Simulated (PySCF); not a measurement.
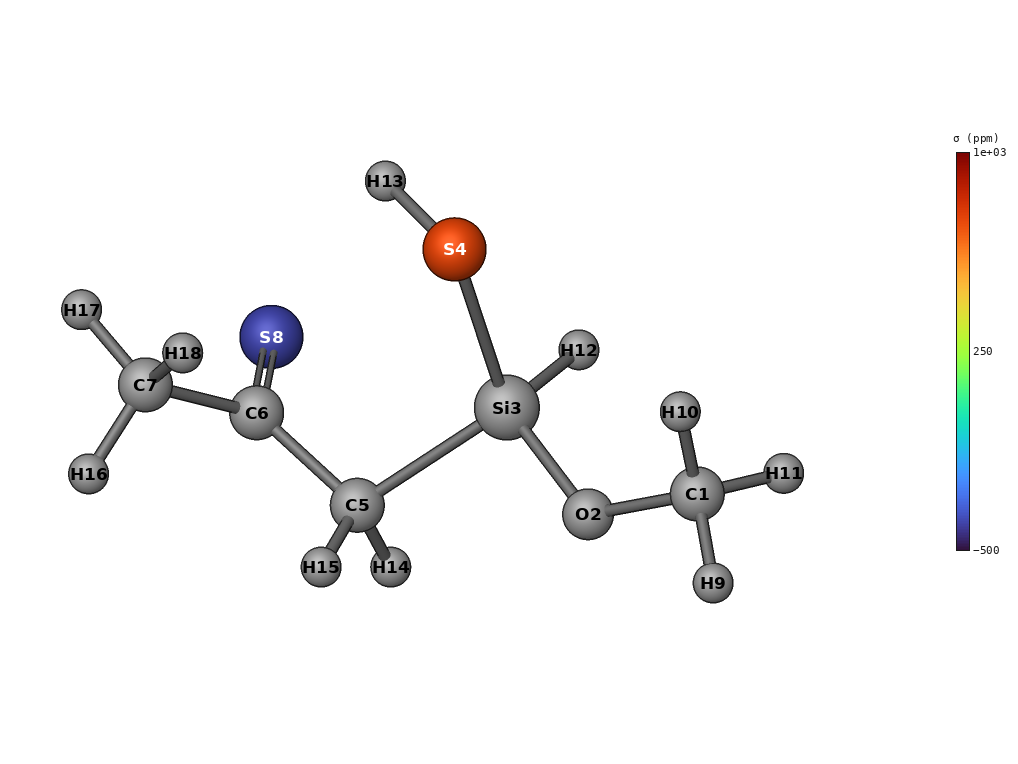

Atoms are coloured by their isotropic NMR shieldings (S only, the others grey). The geometry was computed by an optimisation with GFN2-xTB. No frequency run is at hand to confirm it as a minimum. Level of theory: GIAO PBE0/pcSseg-1 NMR shielding, non-relativistic, gas phase (PySCF 2.14.0).

List the isotropic NMR shieldings of the S atoms.

```json
{"atom": "S4", "σ (ppm)": "751.7"}
{"atom": "S8", "σ (ppm)": "−392.9"}
```

The geometry is semi-empirical. Around Si such bond lengths and angles can be off by a tenth of an ångström or more and by several degrees, and values that hang on the shape move with them.

The PBE0/pcSseg-1 NMR shielding run behind this (18 atoms in its input) took 53 s on one thread of Intel Xeon Platinum 8488C, with a peak memory of 0.93 GiB. The host was shared with other jobs.
